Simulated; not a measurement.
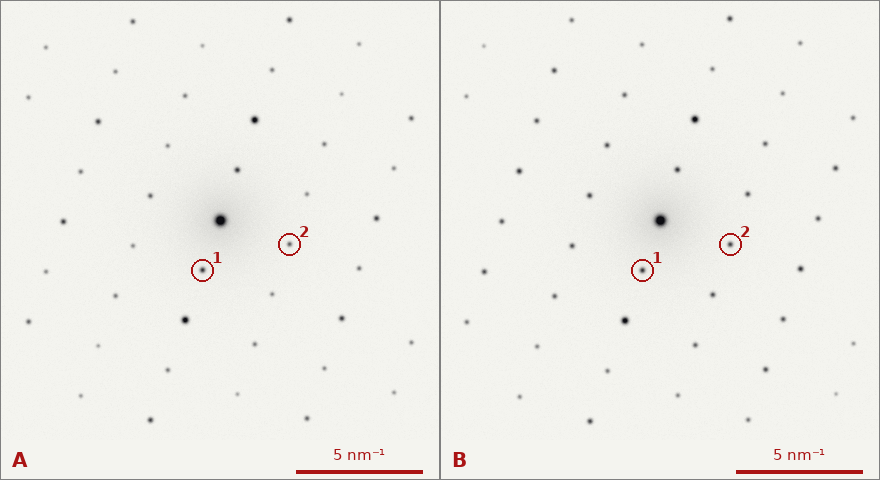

Kinematic electron diffraction patterns (300 kV, B = 0.5 Å², same scale) along [011] of the run's own cell, for the start and the end of one relaxation of CuAuS3 with the program, DFT PBE, scalar-relativistic, plane waves, PAW. k mesh 8×8×8. The start is a generated model structure, and the relaxation ends in the nearest stationary point of its symmetry, not necessarily the ground state. Spot 1 is -1 0 0 and spot 2 is 0 -1 1 in both.

Start structure:

```
CELL_PARAMETERS angstrom
4.75109 0.00000 0.00000
0.00000 4.75109 0.00000
0.00000 0.00000 4.90909
ATOMIC_POSITIONS crystal
Cu 0.00000 0.00000 0.28704
S 0.50000 0.50000 0.99501
S 0.00000 0.50000 0.33260
S 0.50000 0.00000 0.33260
Au 0.50000 0.50000 0.51276
```

Which pattern belongs to the start structure, and which to the relaxed one?

A is the start: its cell gives d(1) = 4.751 Å, d(2) = 3.414 Å and an angle of 90.0°. B is the relaxed structure, with d(1) = 4.723 Å (-0.6 %), d(2) = 3.378 Å (-1.0 %) and 90.0°.

Name reflections whose intensity changes strongly on relaxation.

0 2 -2 goes from 6.4 to 29 % of the strongest spot; 2 2 -2 goes from 3.8 to 17 % of the strongest spot; 1 -1 1 goes from 3.5 to 15 % of the strongest spot.

Summarise the relaxation behind the change.

The volume changed by -2.7 % to 21.57 Å³ an atom; with the mean shift removed, the atoms moved by up to 0.57 Å relative to the cell; the space group stayed P4mm (No. 99); the free energy fell by 48 meV an atom. Relaxed cell: a = 4.723 Å, b = 4.723 Å, c = 4.834 Å, α = 90.00°, β = 90.00°, γ = 90.00°.

Run time: the PBE cell relaxation behind this (5 atoms in its input) needed 7.5 min on one thread of Arm Neoverse V1, with a peak memory of 0.5 GiB. Command: `dft run input.yaml --threads 1 --pin off --max-ram 2560MiB --backend cpu --events-out ev --progress --plain --runs-dir out`. The host was shared, so the time is rough. The program was a development build.
